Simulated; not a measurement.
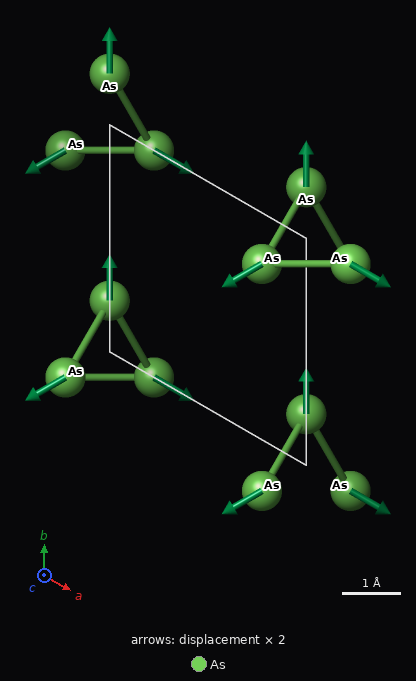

This is a relaxation of a crystal of As (built on the trigonal selenium_152 type) (coarse preliminary run). The starting structure is drawn; green arrows show the displacements (the part carried along by the change of the cell is left out), 2 times their true length.

The picture is a ball-and-stick view of the cell of the calculation, seen along the c axis.

Case: trigonal selenium type (P3_121, No. 152).

Method: DFT PBEsol, scalar-relativistic, plane waves, PAW. Settings: plane-wave cutoff 420 eV; k-point mesh 6 × 6 × 4; occupations gaussian; smearing width 0.1 eV; no spin polarisation; cell and atoms relaxed; force threshold 0.04 eV/Å; at most 70 steps.

What did the optimiser do to the structure, and how much energy did it gain?

Answer. The largest moves relative to the cell, 0.41 Å, are those of As atoms. The drawn cell changes as follows: a = b 3.948 → 3.778 Å (−4.3 %), c 4.480 → 4.734 Å (+5.7 %); the volume changes by −3.3 %. Some distances before and after: As–As 2.146 → 2.690 Å, As–As 3.107 → 2.693 Å. Bond angles that change, for instance: As–As–As 103.1° → 90.9°. The space group (tolerance 0.01 Å) goes from P3_121 (No. 152) to R-3m (No. 166). After 7 accepted moves (9 points after the start) the energy has fallen by 856 meV per atom. Largest force component: 5 eV/Å at the start, 0.0081 eV/Å at the end. The pressure goes from 23.21 to −0.01 GPa. The line search rejected the trial step at point 7 of the run. The SCF was repeated once at an unchanged geometry on a basis and grid sized afresh for the cell, which shifted the energy by less than 0.05 meV per atom at most. The run took roughly 40 core-seconds on a shared host.
